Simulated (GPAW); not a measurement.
# Screening of a field by IrCl3 monolayer

Aim: the dipole that a field along the normal induces in IrCl3 monolayer.

Calculated with GPAW 26.7.0; GPAW, PAW setups; layer in a repeated cell with vacuum, relaxation of atoms and in-plane cell, in the first sound run; inputs show where later runs differ.

### Step 1. The starting structure

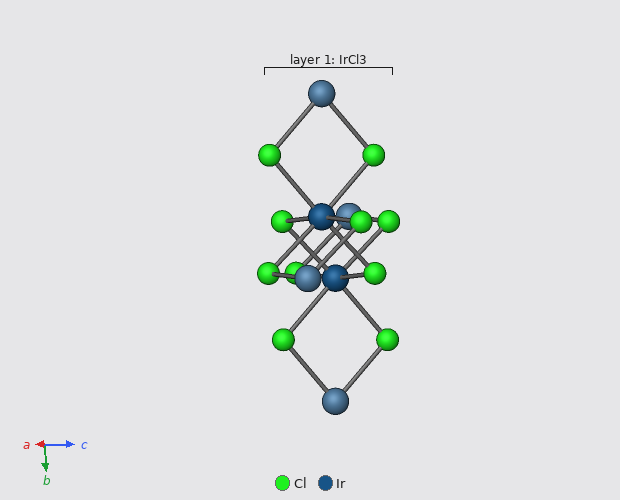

The cell as given, from the side, with the c axis across the page (chlorine green, iridium blue). Some periodic images of atoms are drawn too.

The cell holds 8 atoms: 6 Cl and 2 Ir. Cell: a = 6.028 Å, b = 6.028 Å, c = 16.749 Å, α = 90.0°, β = 90.0°, γ = 120.0°. Vacuum lies along c.

### Step 2. Relaxing the atoms

Forces are removed first; all later runs use this geometry.

File run.py:

```python
import json
import numpy as np
from ase import Atoms
from ase.filters import FrechetCellFilter
from ase.optimize import BFGS
from gpaw import GPAW, PW

slab = Atoms(
    ['Cl', 'Cl', 'Cl', 'Ir', 'Ir', 'Cl', 'Cl', 'Cl'],
    positions=[
        [3.85808, 0.00000, 7.00000],
        [-1.92904, 3.34120, 7.00000],
        [1.08508, 1.87942, 7.00000],
        [-0.00000, 3.48041, 8.37444],
        [3.01413, 1.74021, 8.37444],
        [2.17017, 0.00000, 9.74888],
        [-1.08508, 1.87942, 9.74888],
        [1.92904, 3.34120, 9.74888]],
    cell=[[6.02825, 0.0, 0.0], [-3.01412, 5.22062, 0.0], [0.0, 0.0, 16.7489]],
    pbc=[True, True, True])

slab.calc = GPAW(mode=PW(600), xc='PBE', kpts={'size': (6, 6, 1), 'gamma': True},
                 occupations={'name': 'fermi-dirac', 'width': 0.05}, nbands='160%',
                 convergence={'density': 1e-05}, maxiter=200,
                 symmetry={'tolerance': 1e-3}, txt='slab.txt')
result = {}
# The in-plane cell is free; stress needs a cell that repeats along all three vectors
path = []
opt = BFGS(FrechetCellFilter(slab, mask=[1, 1, 0, 0, 0, 1]), maxstep=0.2)
opt.attach(lambda: path.append((slab.get_potential_energy(), slab.positions.tolist(), slab.get_forces().tolist())))
result['relaxed'] = bool(opt.run(fmax=0.02, steps=45))
result['path'] = path
result['cell'] = slab.cell.tolist()
print('in-plane lattice', slab.cell.cellpar().round(4)[[0, 1, 5]])
energy = slab.get_potential_energy()
fermi = slab.calc.get_fermi_level()
v = slab.calc.get_electrostatic_potential().mean((0, 1)) - fermi
n = slab.calc.get_pseudo_density().mean((0, 1))
L = slab.cell[2, 2]
z = np.arange(len(v)) * L / len(v)
low, high = slab.positions[:, 2].min(), slab.positions[:, 2].max()
below, above = np.interp([low - 4.8, high + 4.8], z, v)
slopes = [np.interp(x, z, np.gradient(v, z)) for x in (low - 4.8, high + 4.8)]
eps = np.array([[slab.calc.get_eigenvalues(k, s) for k in range(len(slab.calc.get_ibz_k_points()))]
                for s in range(slab.calc.get_number_of_spins())]) - fermi
top, bottom = eps[eps < 0].max(), eps[eps > 0].min()
dipole = slab.get_dipole_moment()[2]
print(f'energy {energy:.4f} eV, Fermi level {fermi:.4f} eV, dipole {dipole:.5f} e A')
print(f'potential 4.8 A off the faces, from the Fermi level: lower {below:.4f} eV, upper {above:.4f} eV')
print(f'slope of the potential there: lower {slopes[0]:.5f}, upper {slopes[1]:.5f} eV/A')
print(f'nearest levels on the mesh: {top:.4f} and {bottom:.4f} eV')
print('magnetic moment', round(slab.get_magnetic_moment(), 3))
result.update(energy=energy, fermi=fermi, dipole=dipole, below=below, above=above, slopes=slopes, edges=[top, bottom],
              z=z.tolist(), v=v.tolist(), n=n.tolist(), positions=slab.positions.tolist(),
              forces=slab.get_forces(apply_constraint=False).tolist(), moments=slab.get_magnetic_moments().tolist())
json.dump(result, open('result.json', 'w'))
```

Command:

```sh
OMP_NUM_THREADS=1 OPENBLAS_NUM_THREADS=1 python run.py
```

The program printed:

```text
Step          Energy          fmax
BFGS:    0      -33.545498        0.345325
BFGS:    1      -33.555746        0.315106
BFGS:    2      -33.617229        0.320321
BFGS:    3      -33.624007        0.292465
BFGS:    4      -33.647419        0.086325
BFGS:    5      -33.647864        0.082721
BFGS:    6      -33.653236        0.040597
BFGS:    7      -33.655651        0.024529
BFGS:    8      -33.656375        0.006258
in-plane lattice [  6.1254   6.1254 119.9999]
energy -33.6564 eV, Fermi level -1.9076 eV, dipole -0.00051 e A
potential 4.8 A off the faces, from the Fermi level: lower 5.1722 eV, upper 5.1731 eV
slope of the potential there: lower -0.00024, upper -0.00015 eV/A
nearest levels on the mesh: -0.9798 and 1.0056 eV
magnetic moment 0.0
```

The job ended after 19 min (1 thread of Intel Xeon at 2.60GHz (Ice Lake), shared host; peak memory 0.76 GiB).

This run has no spin polarisation, although Ir can carry a moment.

Numbers from this step:

```yaml
dipole_along_the_normal: -5.08e-4 e·Å
levels_nearest_the_fermi_level_on_the_mesh: -0.9798, 1.006 eV from the Fermi level
```

Table of electrostatic potential energy of an electron (without an applied field's), less the Fermi level, planar mean by z:

| z (Å) | electrostatic potential energy of an electron (without an applied field's), less the Fermi level, planar mean (eV) |
| --- | --- |
| 0 | 5.17 |
| 1 | 5.17 |
| 2 | 5.17 |
| 3 | 5.17 |
| 4 | 5.17 |
| 5 | 5.13 |
| 6 | 4.07 |
| 7 | -14.0 |
| 8 | -7.02 |
| 9 | -5.06 |
| 10 | -7.03 |
| 11 | 4.71 |
| 12 | 5.16 |
| 13 | 5.17 |
| 14 | 5.17 |
| 15 | 5.17 |
| 16 | 5.17 |

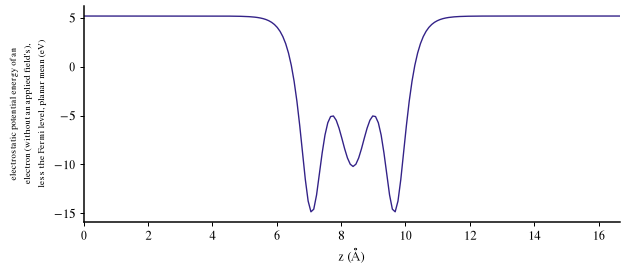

Electrostatic potential energy of an electron (without an applied field's), less the Fermi level, planar mean, plotted against z.

Table of pseudo valence density, planar mean by z:

| z (Å) | pseudo valence density, planar mean (e/Å³) |
| --- | --- |
| 4 | 9.1e-5 |
| 5 | 0.00240 |
| 6 | 0.0725 |
| 7 | 0.426 |
| 8 | 0.624 |
| 9 | 0.497 |
| 10 | 0.414 |
| 11 | 0.0298 |
| 12 | 0.00104 |
| 13 | 4.2e-5 |

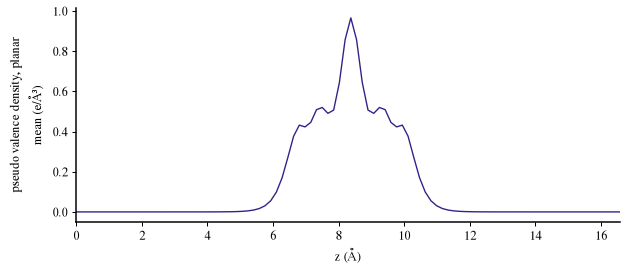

Pseudo valence density, planar mean, plotted against z.

The relaxation lowered the energy of the cell by 0.111 eV (energies extrapolated to zero smearing; the optimiser's log prints free energies). The largest force left on a free atom is 0.0063 eV/Å.

### Step 3. Plane waves, PBE

The work function is the vacuum plateau of the electrostatic potential less the Fermi level; a dipole layer lets the two faces have plateaus of their own.

This step: GPAW, PAW setups; slab in vacuum (GPAW 26.7.0).

The cell differs from the one that the last finished run ended in (c 16.749 → 16.591 Å).

File run.py:

```python
import json
import numpy as np
from ase import Atoms
from gpaw import GPAW, PW

slab = Atoms(
    ['Cl', 'Cl', 'Cl', 'Ir', 'Ir', 'Cl', 'Cl', 'Cl'],
    positions=[
        [3.95632, -0.00000, 7.00000],
        [-1.97816, 3.42628, 7.00000],
        [1.08452, 1.87845, 7.00000],
        [-0.00000, 3.53648, 8.29532],
        [3.06269, 1.76825, 8.29532],
        [2.16906, -0.00000, 9.59064],
        [-1.08452, 1.87845, 9.59064],
        [1.97816, 3.42628, 9.59064]],
    cell=[[6.12537, -0.0, 0.0], [-3.06268, 5.30473, 0.0], [0.0, 0.0, 16.5906]],
    pbc=[True, True, False])

slab.calc = GPAW(mode=PW(400), xc='PBE', kpts={'size': (6, 6, 1), 'gamma': True},
                 occupations={'name': 'fermi-dirac', 'width': 0.05}, nbands='160%',
                 convergence={'density': 1e-05}, maxiter=200,
                 poissonsolver={'dipolelayer': 'xy'},
                 symmetry={'tolerance': 1e-3}, txt='slab.txt')
result = {}
energy = slab.get_potential_energy()
fermi = slab.calc.get_fermi_level()
v = slab.calc.get_electrostatic_potential().mean((0, 1)) - fermi
n = slab.calc.get_pseudo_density().mean((0, 1))
L = slab.cell[2, 2]
z = np.arange(len(v)) * L / len(v)
low, high = slab.positions[:, 2].min(), slab.positions[:, 2].max()
below, above = np.interp([low - 4.8, high + 4.8], z, v)
slopes = [np.interp(x, z, np.gradient(v, z)) for x in (low - 4.8, high + 4.8)]
eps = np.array([[slab.calc.get_eigenvalues(k, s) for k in range(len(slab.calc.get_ibz_k_points()))]
                for s in range(slab.calc.get_number_of_spins())]) - fermi
top, bottom = eps[eps < 0].max(), eps[eps > 0].min()
dipole = slab.get_dipole_moment()[2]
print(f'energy {energy:.4f} eV, Fermi level {fermi:.4f} eV, dipole {dipole:.5f} e A')
print(f'potential 4.8 A off the faces, from the Fermi level: lower {below:.4f} eV, upper {above:.4f} eV')
print(f'slope of the potential there: lower {slopes[0]:.5f}, upper {slopes[1]:.5f} eV/A')
print(f'nearest levels on the mesh: {top:.4f} and {bottom:.4f} eV')
print('magnetic moment', round(slab.get_magnetic_moment(), 3))
result.update(energy=energy, fermi=fermi, dipole=dipole, below=below, above=above, slopes=slopes, edges=[top, bottom],
              z=z.tolist(), v=v.tolist(), n=n.tolist(), positions=slab.positions.tolist(),
              forces=slab.get_forces(apply_constraint=False).tolist(), moments=slab.get_magnetic_moments().tolist())
json.dump(result, open('result.json', 'w'))
```

The program printed:

```text
energy -33.3938 eV, Fermi level -1.8789 eV, dipole 0.00127 e A
potential 4.8 A off the faces, from the Fermi level: lower 5.1789 eV, upper 5.1723 eV
slope of the potential there: lower -0.00006, upper 0.00007 eV/A
nearest levels on the mesh: -0.9785 and 1.0077 eV
magnetic moment 0.0
```

Elapsed: 82 s, on 1 thread; peak memory 0.34 GiB.

This step gave:

| Quantity | Value |
| --- | --- |
| dipole along the normal | 0.001265 e·Å |
| levels nearest the Fermi level on the mesh | -0.9785, 1.008 eV from the Fermi level |
| upper work function | 5.172 eV |
| lower work function | 5.179 eV |
| upper ionisation energy | 6.151 eV |

The electrostatic potential energy of an electron (without an applied field's), less the Fermi level, planar mean by z:

| z (Å) | electrostatic potential energy of an electron (without an applied field's), less the Fermi level, planar mean (eV) |
| --- | --- |
| 0 | 5.18 |
| 1 | 5.18 |
| 2 | 5.18 |
| 3 | 5.18 |
| 4 | 5.18 |
| 5 | 5.13 |
| 6 | 3.74 |
| 7 | -14.6 |
| 8 | -7.98 |
| 9 | -5.20 |
| 10 | -4.70 |
| 11 | 4.81 |
| 12 | 5.16 |
| 13 | 5.17 |
| 14 | 5.17 |
| 15 | 5.17 |
| 16 | 5.17 |

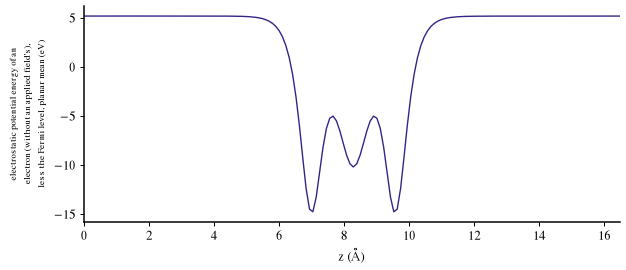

Electrostatic potential energy of an electron (without an applied field's), less the Fermi level, planar mean against z.

Pseudo valence density, planar mean against z:

| z (Å) | pseudo valence density, planar mean (e/Å³) |
| --- | --- |
| 2 | 0 |
| 4 | 1.2e-4 |
| 6 | 0.0917 |
| 8 | 0.716 |
| 10 | 0.389 |
| 12 | 8.0e-4 |
| 14 | 1.8e-6 |

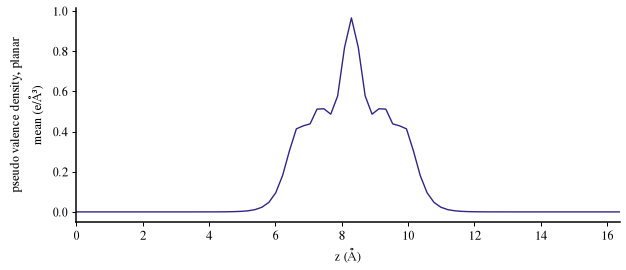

Pseudo valence density, planar mean against z.

The layer is gapped, so the Fermi level lies somewhere inside the gap, set by smearing and numerics, and these work functions are no property of the material; the band edges below the vacuum level are. The potential is flat to 6.6e-5 eV/Å where it is read, so the vacuum is wide enough.

### Step 4. In a field

A uniform field along the normal polarises the slab; the atoms stay fixed, so this is the electronic response alone.

run.py: that of step 3 with these lines changed.

```diff
@@ -4,2 +4,3 @@
 from gpaw import GPAW, PW
+from gpaw.external import ConstantElectricField
 
@@ -23,2 +24,3 @@
                  poissonsolver={'dipolelayer': 'xy'},
+                 external=ConstantElectricField(-0.2, [0, 0, 1]),
                  symmetry={'tolerance': 1e-3}, txt='slab.txt')
```

The program printed:

```text
energy -33.4082 eV, Fermi level -1.8782 eV, dipole -0.14420 e A
potential 4.8 A off the faces, from the Fermi level: lower 4.7738 eV, upper 5.5772 eV
slope of the potential there: lower -0.00015, upper -0.00001 eV/A
nearest levels on the mesh: -0.9798 and 1.0054 eV
magnetic moment 0.0
```

Run time: 4 min. Hardware: 1 thread; peak memory 0.51 GiB.

This step gave:

* dipole along the normal: -0.1442 e·Å
* levels nearest the Fermi level on the mesh: -0.9798, 1.005 eV from the Fermi level
* potential below the slab, the applied field's own ramp left out: 4.774 eV from the Fermi level
* potential above the slab, the applied field's own ramp left out: 5.577 eV from the Fermi level

Table of electrostatic potential energy of an electron (without an applied field's), less the Fermi level, planar mean by z:

| z (Å) | electrostatic potential energy of an electron (without an applied field's), less the Fermi level, planar mean (eV) |
| --- | --- |
| 0 | 5.18 |
| 1 | 4.77 |
| 2 | 4.77 |
| 3 | 4.77 |
| 4 | 4.77 |
| 5 | 4.73 |
| 6 | 3.38 |
| 7 | -14.9 |
| 8 | -8.03 |
| 9 | -5.08 |
| 10 | -4.40 |
| 11 | 5.20 |
| 12 | 5.56 |
| 13 | 5.58 |
| 14 | 5.58 |
| 15 | 5.58 |
| 16 | 5.58 |

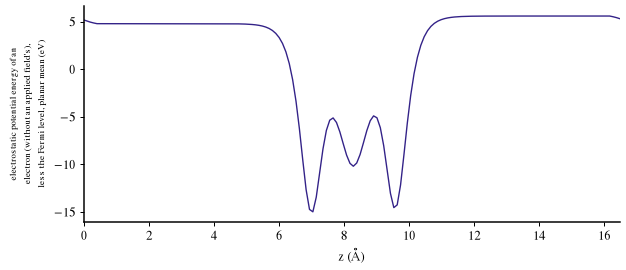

Electrostatic potential energy of an electron (without an applied field's), less the Fermi level, planar mean against z.

The dipole is now -0.144 e Å, against 0.0013 in the run without a field.

### Step 5. Field on

run.py: that of step 4 with these lines changed.

```diff
@@ -24,3 +24,3 @@
                  poissonsolver={'dipolelayer': 'xy'},
-                 external=ConstantElectricField(-0.2, [0, 0, 1]),
+                 external=ConstantElectricField(-0.1, [0, 0, 1]),
                  symmetry={'tolerance': 1e-3}, txt='slab.txt')
```

The program printed:

```text
energy -33.3974 eV, Fermi level -1.8769 eV, dipole -0.07209 e A
potential 4.8 A off the faces, from the Fermi level: lower 4.9729 eV, upper 5.3745 eV
slope of the potential there: lower -0.00010, upper 0.00003 eV/A
nearest levels on the mesh: -0.9805 and 1.0052 eV
magnetic moment 0.0
```

It took 3.8 min on 1 thread; peak memory 0.52 GiB.

This step gave:

* dipole along the normal: -0.07209 e·Å
* levels nearest the Fermi level on the mesh: -0.9805, 1.005 eV from the Fermi level
* potential below the slab, the applied field's own ramp left out: 4.973 eV from the Fermi level
* potential above the slab, the applied field's own ramp left out: 5.375 eV from the Fermi level

Table of electrostatic potential energy of an electron (without an applied field's), less the Fermi level, planar mean by z:

| z (Å) | electrostatic potential energy of an electron (without an applied field's), less the Fermi level, planar mean (eV) |
| --- | --- |
| 0 | 5.17 |
| 2 | 4.97 |
| 4 | 4.97 |
| 6 | 3.56 |
| 8 | -8.00 |
| 10 | -4.55 |
| 12 | 5.36 |
| 14 | 5.37 |
| 16 | 5.37 |

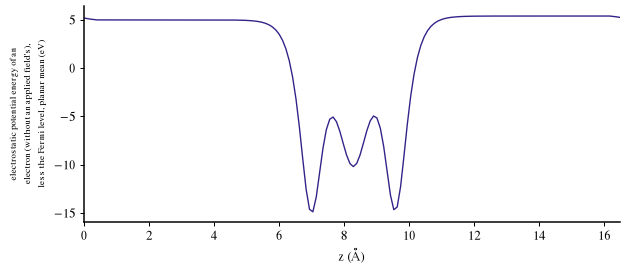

Electrostatic potential energy of an electron (without an applied field's), less the Fermi level, planar mean, plotted against z.

The dipole is now -0.0721 e Å, against 0.0013 in the run without a field.

### Step 6. In a field

run.py: that of step 5 with these lines changed.

```diff
@@ -24,3 +24,3 @@
                  poissonsolver={'dipolelayer': 'xy'},
-                 external=ConstantElectricField(-0.1, [0, 0, 1]),
+                 external=ConstantElectricField(-0.05, [0, 0, 1]),
                  symmetry={'tolerance': 1e-3}, txt='slab.txt')
```

The program printed:

```text
energy -33.3947 eV, Fermi level -1.8767 eV, dipole -0.03605 e A
potential 4.8 A off the faces, from the Fermi level: lower 5.0730 eV, upper 5.2738 eV
slope of the potential there: lower -0.00008, upper 0.00004 eV/A
nearest levels on the mesh: -0.9805 and 1.0053 eV
magnetic moment 0.0
```

It took 4 min on 1 thread; peak memory 0.52 GiB.

Electrostatic potential energy of an electron (without an applied field's), less the Fermi level, planar mean against z:

| z (Å) | electrostatic potential energy of an electron (without an applied field's), less the Fermi level, planar mean (eV) |
| --- | --- |
| 0 | 5.17 |
| 1 | 5.07 |
| 2 | 5.07 |
| 3 | 5.07 |
| 4 | 5.07 |
| 5 | 5.02 |
| 6 | 3.65 |
| 7 | -14.7 |
| 8 | -7.99 |
| 9 | -5.17 |
| 10 | -4.62 |
| 11 | 4.91 |
| 12 | 5.26 |
| 13 | 5.27 |
| 14 | 5.27 |
| 15 | 5.27 |
| 16 | 5.27 |

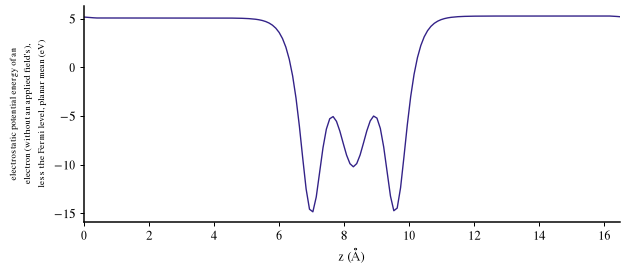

Electrostatic potential energy of an electron (without an applied field's), less the Fermi level, planar mean, plotted against z.

### Step 7. Field on

run.py: that of step 6 with these lines changed.

```diff
@@ -24,3 +24,3 @@
                  poissonsolver={'dipolelayer': 'xy'},
-                 external=ConstantElectricField(-0.05, [0, 0, 1]),
+                 external=ConstantElectricField(0.05, [0, 0, 1]),
                  symmetry={'tolerance': 1e-3}, txt='slab.txt')
```

The program printed:

```text
energy -33.3947 eV, Fermi level -1.8767 eV, dipole 0.03605 e A
potential 4.8 A off the faces, from the Fermi level: lower 5.2738 eV, upper 5.0730 eV
slope of the potential there: lower -0.00004, upper 0.00008 eV/A
nearest levels on the mesh: -0.9805 and 1.0053 eV
magnetic moment 0.0
```

It took 4 min on 1 thread; peak memory 0.51 GiB.

The electrostatic potential energy of an electron (without an applied field's), less the Fermi level, planar mean by z:

| z (Å) | electrostatic potential energy of an electron (without an applied field's), less the Fermi level, planar mean (eV) |
| --- | --- |
| 0 | 5.17 |
| 1 | 5.27 |
| 2 | 5.27 |
| 3 | 5.27 |
| 4 | 5.27 |
| 5 | 5.22 |
| 6 | 3.83 |
| 7 | -14.6 |
| 8 | -7.97 |
| 9 | -5.23 |
| 10 | -4.77 |
| 11 | 4.72 |
| 12 | 5.06 |
| 13 | 5.07 |
| 14 | 5.07 |
| 15 | 5.07 |
| 16 | 5.07 |

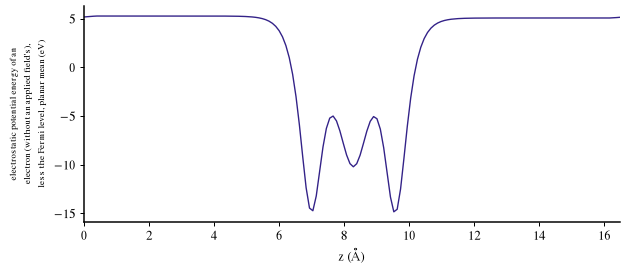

Electrostatic potential energy of an electron (without an applied field's), less the Fermi level, planar mean, plotted against z.

### Step 8. Field on

run.py: that of step 7 with these lines changed.

```diff
@@ -24,3 +24,3 @@
                  poissonsolver={'dipolelayer': 'xy'},
-                 external=ConstantElectricField(0.05, [0, 0, 1]),
+                 external=ConstantElectricField(0.1, [0, 0, 1]),
                  symmetry={'tolerance': 1e-3}, txt='slab.txt')
```

The program printed:

```text
energy -33.3974 eV, Fermi level -1.8769 eV, dipole 0.07210 e A
potential 4.8 A off the faces, from the Fermi level: lower 5.3745 eV, upper 4.9729 eV
slope of the potential there: lower -0.00003, upper 0.00010 eV/A
nearest levels on the mesh: -0.9805 and 1.0052 eV
magnetic moment 0.0
```

It took 4.1 min on 1 thread; peak memory 0.52 GiB.

The dipole is now 0.0721 e Å, against 0.0013 in the run without a field.

### Step 9. Field on

run.py: that of step 8 with these lines changed.

```diff
@@ -24,3 +24,3 @@
                  poissonsolver={'dipolelayer': 'xy'},
-                 external=ConstantElectricField(0.1, [0, 0, 1]),
+                 external=ConstantElectricField(0.2, [0, 0, 1]),
                  symmetry={'tolerance': 1e-3}, txt='slab.txt')
```

The program printed:

```text
energy -33.4082 eV, Fermi level -1.8782 eV, dipole 0.14421 e A
potential 4.8 A off the faces, from the Fermi level: lower 5.5772 eV, upper 4.7738 eV
slope of the potential there: lower 0.00001, upper 0.00015 eV/A
nearest levels on the mesh: -0.9798 and 1.0054 eV
magnetic moment 0.0
```

Run time: 3.9 min. Hardware: 1 thread; peak memory 0.52 GiB.

(Continued in part 2 of 2.)

[Logs are printed without paths, hosts, clocks, repeated set-up lines and the standing remarks that a program may print on its own settings, such as how far it seeks lower states.]

[Hosts, paths, dates, database ids (printed as entryN), source tags and the programs' standing remarks are cut or masked in the printed files.]
